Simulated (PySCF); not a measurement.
## Polarizability calculation, with input and output: MoH$_{4}$O$_{4}$

System: MoH$_{4}$O$_{4}$ (Mo(OH)4), multiplicity 3.
Method: HF/def2-SVP, UHF, core potentials def2-svp (PySCF 2.14.0).

The geometry comes from this level: GFN2-xTB.

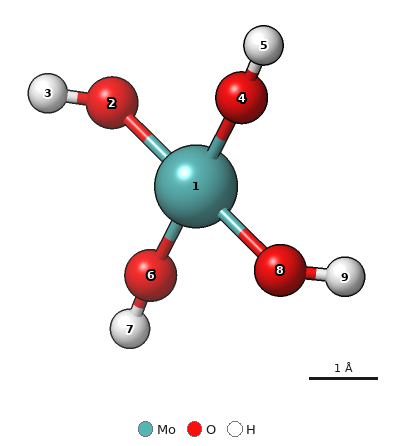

The structure (ball-and-stick view, seen at a tilt; atoms are numbered from 1 in the order of the input). Sticks mark near contacts.

### Input file (run.py)
```python
import numpy
from pyscf import gto
from pyscf.prop.polarizability import uhf

mol = gto.Mole()
mol.atom = '''
Mo    -0.003440     0.007930     0.000350
O      0.334490     1.396380     1.306720
H     -0.077320     1.642960     2.137370
O      1.453340    -0.791730     0.488270
H      2.271670    -1.181250     0.810220
O     -1.462540     0.799580    -0.490440
H     -2.283910     1.167710    -0.828560
O     -0.343100    -1.383020    -1.312140
H      0.110810    -1.658550    -2.111780
'''
mol.charge = 0
mol.basis = 'def2-svp'
mol.max_memory = 40
mol.verbose = 3
mol.ecp = {'Mo': 'def2-svp'}
mol.spin = 2
mol.build()

mf = mol.UHF()
mf.direct_scf_tol = 1e-13
mf.max_cycle = 60
mf.conv_tol = 1e-08
mf.kernel()

etot = mf.e_tot
print(f'total energy: {etot:.8f} hartree')
pol = uhf.Polarizability(mf)
alpha = pol.polarizability()
print('isotropic polarizability %.4f bohr^3' % (numpy.trace(alpha) / 3))
alpha_w = pol.polarizability_with_freq(freq=0.0774)
beta = pol.hyper_polarizability()
```

Machine: 1 thread of Arm Neoverse V2, 24 GiB of memory available, shared host.

Launched with:
```bash
OMP_NUM_THREADS=1 python run.py
```

### What the program printed
```
WARN: HOMO -0.334780138480461 >= LUMO -0.347375009265456

converged SCF energy = -369.090165333793  <S^2> = 2.0174818  2S+1 = 3.011632
total energy: -369.09016533 hartree
isotropic polarizability 40.6928 bohr^3
```

### Summary

| quantity | value |
| --- | --- |
| outcome | converged |
| total energy | −369.090165 hartree |
| basis functions | 107 |
| ⟨S²⟩ | 2.017 |
| dipole moment | 0.10 D |
| wall time | 63 s |
| peak memory | 0.13 GiB |
